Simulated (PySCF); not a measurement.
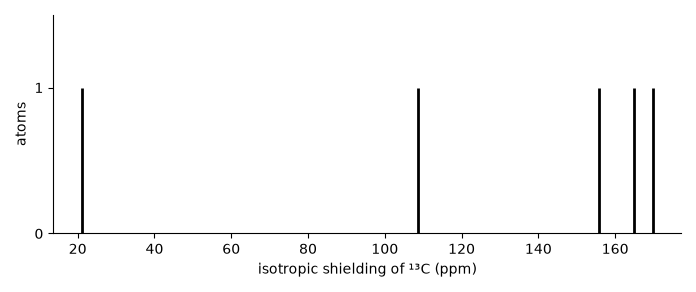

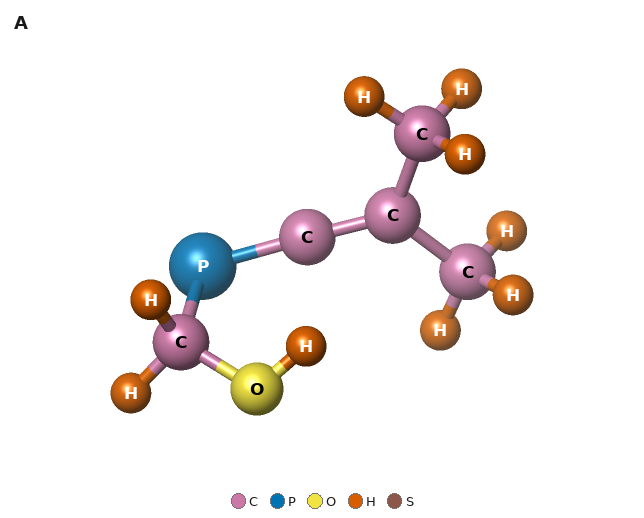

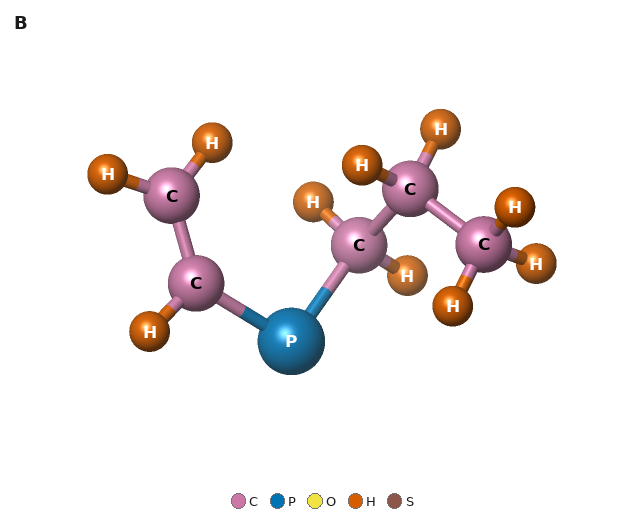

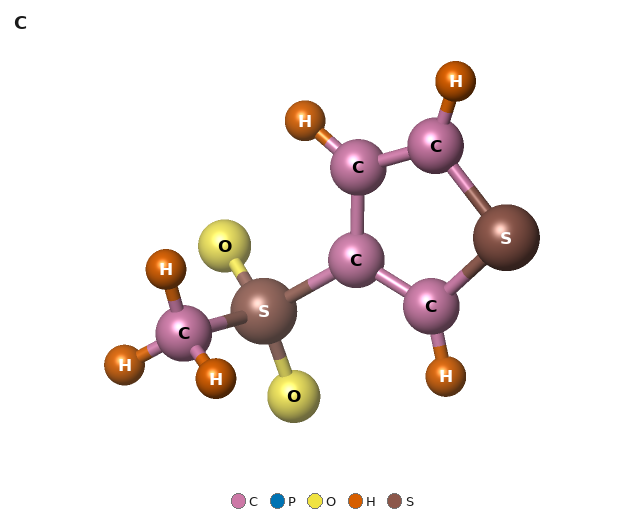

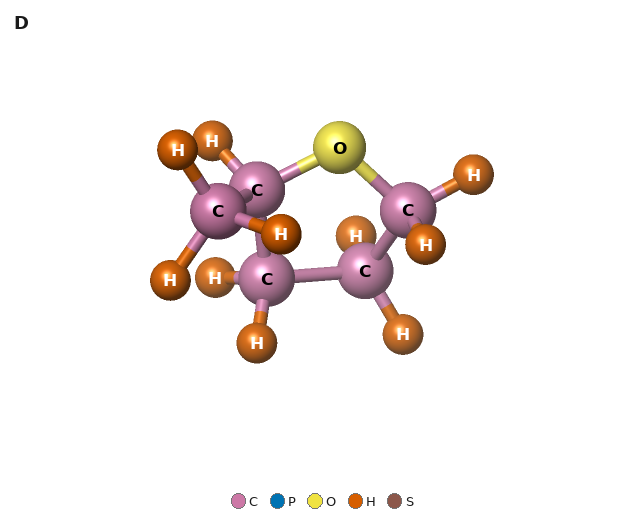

The sticks are computed shieldings of one of the molecules, for one fixed geometry (GFN2-xTB) with near-equal lines merged to their mean. Low shielding means a high chemical shift. Method: GIAO PBE0/pcSseg-1 NMR shielding, non-relativistic, gas phase (PySCF 2.14.0).

Question: Match the spectrum to a structure.

Answer: B, `C=C[P-]CCC`. Its 5 C atoms give lines at 21.1, 108.7, 155.7, 164.9, 169.8 ppm.

The geometry is semi-empirical. Around P such bond lengths and angles can be off by a tenth of an ångström or more and by several degrees, and values that hang on the shape move with them.

Time and hardware: 4 timed runs behind this (PBE0/pcSseg-1 NMR shielding; inputs of 15 to 16 atoms) needed 13 to 39 s of wall time each, on one thread of Arm Neoverse V1 or Arm Neoverse V2. The hosts were shared, so the times are rough.
